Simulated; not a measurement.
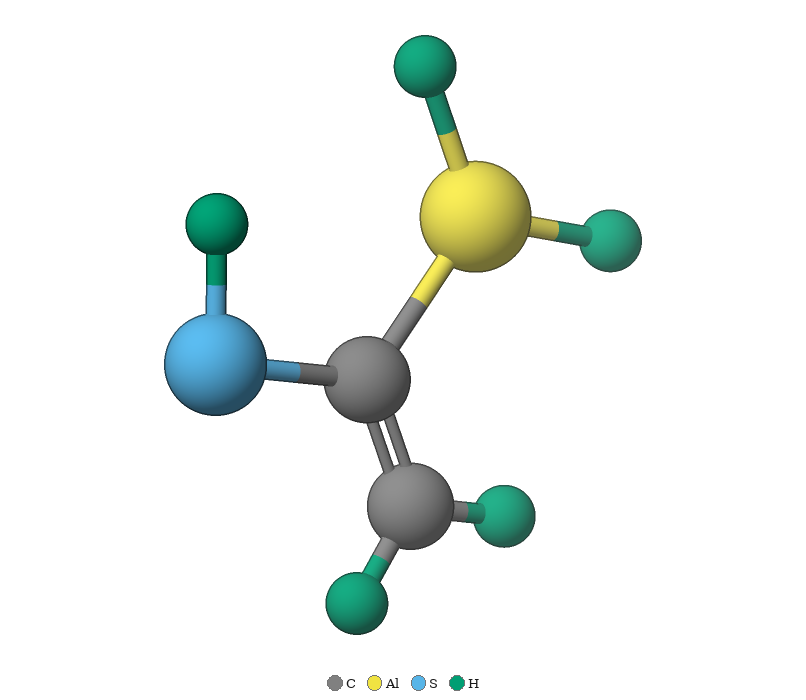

Starting geometry of the run.

Input:

```yaml
crystal:
  periodic: [false, false, false]
  atoms:
    - {symbol: C, position_ang: [-0.051968, 1.292425, -0.845419]}
    - {symbol: C, position_ang: [-0.306524, 0.328564, 0.050707]}
    - {symbol: Al, position_ang: [0.856025, -1.226152, 0.087578]}
    - {symbol: S, position_ang: [-1.664976, 0.490081, 1.152987]}
    - {symbol: H, position_ang: [0.786454, 1.196973, -1.528514]}
    - {symbol: H, position_ang: [-0.647630, 2.198371, -0.942270]}
    - {symbol: H, position_ang: [2.057318, -1.282522, -0.943087]}
    - {symbol: H, position_ang: [0.558980, -2.374388, 1.142275]}
    - {symbol: H, position_ang: [-1.499280, -0.669552, 1.808543]}
basis:
  gaussian: {orbitals: "6-31G*"}
magnetization: {spin_polarized: true, initial_magnetization: 0}
hamiltonian: {xc: {name: revPBE}, dispersion: d3bjatm}
md: {timestep: 1 fs, n_steps: 30, ensemble: nvt_nose_hoover, temperature: 500, initial_velocities: maxwell_boltzmann, seed: 938}
```

Command:

```sh
dft run in.yaml --threads 2 --pin off --events-out ev --progress --plain --max-ram 4352MiB
```

What the program printed (its end):

```
mean field -19581.29404645 eV, -719.5992835292 hartree, gradient 2.1e-5 eV, S^2 0.000000; 1 other end points of the search recorded, 0 dependent functions left out
the calculation of the forces begins
reference -19581.29410128 eV, -719.5992855441 hartree; 23, 23 occupied and 55, 55 virtual orbitals, 968 factors
md step    30: t =    30.00 fs  T =   223.9 K  F+E_penalty+E_count = -19581.78085295 eV  E_kin = 0.202604 eV  conserved = -19581.58770804 eV  (32 SCF iters, 3 dispersion substeps)
Total energy: -19581.78090777 eV, -719.6171753529 hartree
Atom 0 at    -0.079088     1.452511    -0.816438 Å, force    -1.238920    -1.966512     1.491588 eV/Å
Atom 1 at    -0.318201     0.325185    -0.002787 Å, force     0.643824     1.636660    -1.065342 eV/Å
Atom 2 at     0.880887    -1.295749     0.115797 Å, force    -0.164444     0.945159    -1.012056 eV/Å
Atom 3 at    -1.667429     0.487018     1.136781 Å, force    -0.270038    -0.405052     0.574030 eV/Å
Atom 4 at     0.561220     1.357085    -1.637769 Å, force     1.630625    -0.312511    -1.287378 eV/Å
Atom 5 at    -0.671662     2.367503    -0.903750 Å, force    -0.336490     0.054904     0.623337 eV/Å
Atom 6 at     1.827761    -1.752051    -1.105226 Å, force    -0.072470     0.131311     0.007408 eV/Å
Atom 7 at     0.901618    -2.111937     1.426748 Å, force    -0.134193    -0.392047     0.774579 eV/Å
Atom 8 at    -1.488273    -0.698654     1.809111 Å, force    -0.057894     0.308088    -0.106165 eV/Å
Dipole moment:     0.107282    -0.129148    -0.049166 e Å
```

The calculation finished and met its thresholds.

Run time: the run behind this (9 atoms in its input) took 62 s (wall time) on 2 threads of Arm Neoverse V2. The host was shared, and the program was a development build.
